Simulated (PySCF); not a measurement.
**C6H13NOSi: density, localisation and related maps**

Input

```
{"job": {"kind": "nmr", "xc": "PBE0", "basis": "pcSseg-1"}, "charge": 0, "multiplicity": 1}
C      3.059471     0.086573    -0.324955
C      1.729617    -0.429832     0.153599
O      1.590651    -1.564717     0.575474
C      0.596362     0.484911     0.069177
C     -0.278045     0.625013     1.302079
C     -0.775016    -0.159969     0.145811
Si    -0.806223    -2.052094     0.350895
C     -1.843681     0.415313    -0.759279
N     -1.716484     1.854887    -0.951695
H      2.999103     0.275284    -1.395688
H      3.296783     1.026506     0.168846
H      3.840737    -0.643835    -0.131833
H      0.714615     1.373226    -0.536235
H      0.036102     0.086494     2.184609
H     -0.661440     1.614295     1.505919
H     -2.243280    -2.348808     0.140247
H     -0.129285    -2.742311    -0.740134
H     -0.525429    -2.458944     1.719466
H     -2.827433     0.121338    -0.355934
H     -1.742689    -0.053712    -1.743074
H     -1.970959     2.346947    -0.101413
H     -2.353887     2.162820    -1.677515
```

Command:

```sh
OMP_NUM_THREADS=1 python probes_run.py task.json out
```

Geometry: GFN2-xTB.

All numbers below come from PBE0/pcSseg-1, SCF density, gas phase, non-relativistic in PySCF 2.14.0.

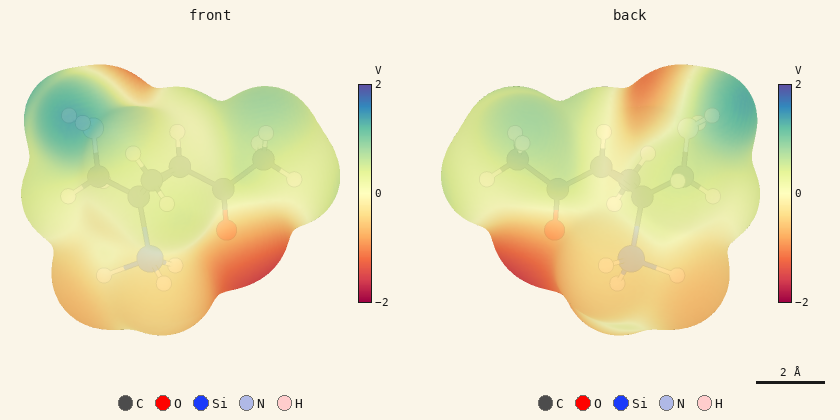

Figure 1. The molecular electrostatic potential painted on the density surface at 0.001 e/bohr³, seen from the front and from behind; red is negative and blue positive.

> Where is the surface potential most negative and most positive?

The most negative region (about −1.5 V) lies over O3, the most positive (about +1.3 V) over H21 and H22. O3 is a likely acceptor of a hydrogen bond.

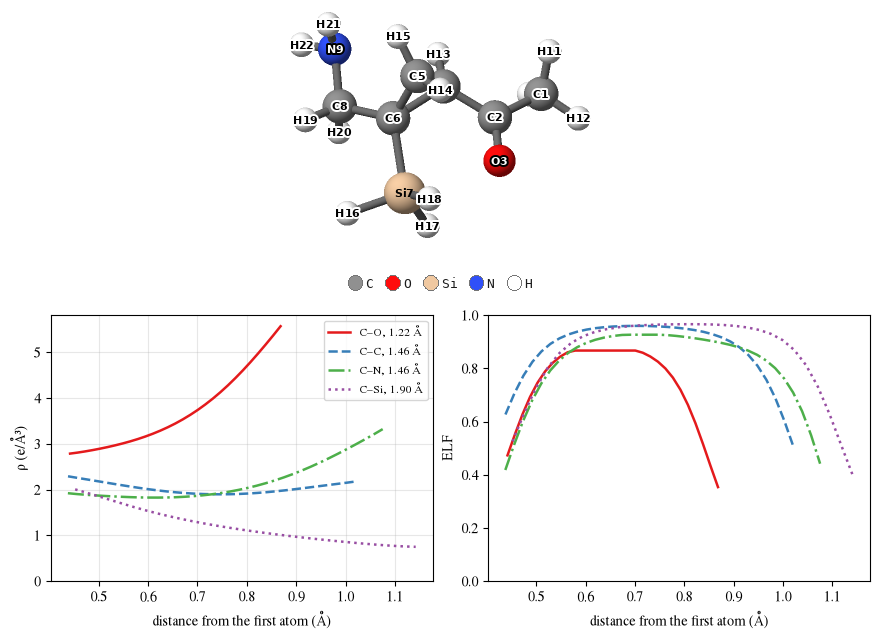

Figure 2. Total electron density and electron localisation function along straight lines between neighbouring atoms. The curves leave out the atomic cores. The structure is drawn too.

> What can be read from the curves?

C–O (1.22 Å): ρ is about 3.2 e/Å³ halfway; the ELF peaks at about 0.85 between the atoms (a multiple bond).
C–C (1.46 Å): the density is about 1.9 e/Å³ at the midpoint; the ELF peaks at about 0.95 between the atoms (localised, covalent bonding).
C–N (1.46 Å): ρ is about 1.9 e/Å³ halfway; the ELF peaks at about 0.95 between the atoms; a shared electron pair.
C–Si (1.90 Å): ρ is about 0.91 e/Å³ halfway; the ELF peaks at about 0.95 between the atoms; localised, covalent bonding.

The PBE0/pcSseg-1 NMR shielding run behind this (22 atoms in its input) took 1.7 min (wall time) on one thread of Arm Neoverse N1, with a peak memory of 1 GiB. The host was shared, so the time is rough.
